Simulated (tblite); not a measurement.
**Frequency calculation, with input and output: CH₁₁FSi₄**

CH₁₁FSi₄, computed with GFN2-xTB harmonic vibrations, gas phase (tblite 0.8.0).

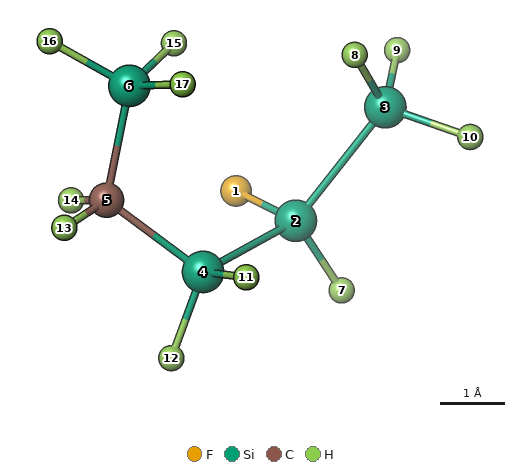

Figure 1. The structure as given in the input (ball-and-stick view, seen at a tilt; atoms are numbered from 1 in the order of the input). Bond lengths as drawn: C–H 1.09 Å, C–Si 1.90 to 1.91 Å, F–Si 1.63 Å, H–Si 1.47 Å and Si–Si 2.32 Å.

### The input
```
{"job": {"kind": "ir", "xc": "GFN2-xTB", "basis": "xTB"}, "charge": 0, "multiplicity": 1}
F     -1.175223    -1.466541     1.920485
Si    -1.421551    -1.144597     0.337958
Si    -2.642951     0.822296     0.285432
Si     0.664326    -1.312505    -0.656865
C      2.014507    -0.466713     0.388414
Si     1.753372     1.380024     0.745577
H     -2.267620    -2.301876     0.002764
H     -1.787456     1.990167     0.044410
H     -3.391980     1.096495     1.515183
H     -3.630602     0.795059    -0.798840
H      0.642158    -0.671161    -1.982379
H      1.103304    -2.699375    -0.896249
H      2.976164    -0.594649    -0.110282
H      2.097521    -0.994114     1.339729
H      0.583185     1.553685     1.611466
H      2.939056     1.932157     1.409202
H      1.536792     2.093680    -0.516454
```

The first line tells a small driver script what to run in tblite; the rest is the geometry in Å.

Hardware: 1 CPU thread, shared host.

Run as:
```bash
OMP_NUM_THREADS=1 python <driver script> task.json out
```

### Output
```
mode    cm-1     km/mol
  1     -38.3      0.04
  2      32.8      0.99
  3      45.5      0.15
  4      86.7      0.50
  5      97.9      2.50
  6     138.1      0.55
  7     161.6      7.92
  8     162.5      9.03
  9     219.6     10.18
 10     371.2     15.11
 11     391.0     15.10
 12     427.3     47.41
 13     449.4     27.97
 14     490.8     19.75
 15     497.1     11.99
 16     519.2     29.93
 17     553.9      8.88
 18     590.2    452.41
 19     628.9     53.11
 20     682.2    132.77
 21     701.8     99.86
 22     729.3    292.48
 23     748.0    150.62
 24     785.0    310.42
 25     792.0    177.76
 26     794.2    121.96
 27     798.4    695.04
 28     810.8     14.50
 29     815.8    150.33
 30     820.2    223.47
 31     822.8    233.91
 32    1020.5      5.80
 33    1133.0     70.33
 34    1454.0      0.43
 35    2149.0    149.79
 36    2158.9    524.26
 37    2174.2    150.39
 38    2217.7    600.94
 39    2225.2    324.22
 40    2235.7    216.36
 41    2237.9     87.45
 42    2239.8    598.77
 43    2244.5    227.68
 44    2964.5     42.21
 45    2974.7     12.26
```

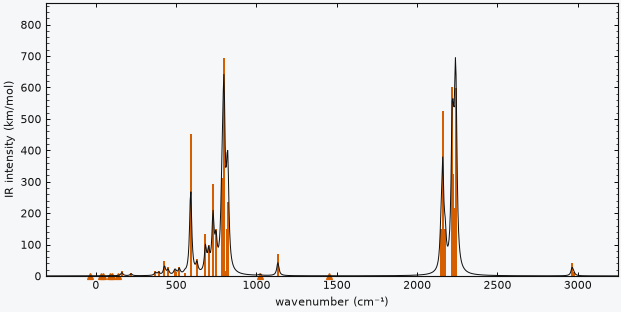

Figure 2. Harmonic infrared spectrum, unscaled: sticks (degenerate modes added up, dark ones marked on the axis) with a Lorentzian envelope of 16 cm⁻¹ full width, scaled to the tallest stick; imaginary modes are drawn at negative wavenumbers. 45 modes from 38i to 2975 cm⁻¹, 1 imaginary beyond 8i (38i cm⁻¹): not a clean minimum; so soft a mode can be a shallow saddle, an incomplete relaxation or noise of the force constants. The strongest line is at 798 cm⁻¹ (695 km/mol).

### Results in brief

- outcome: converged
- total energy: −528.8132 eV
- zero-point energy: 63.7500 kcal/mol
- wall time: 1.3 s
- peak memory: 0.18 GiB

Hardware: one thread of Arm Neoverse N1. The machine was shared with other jobs.
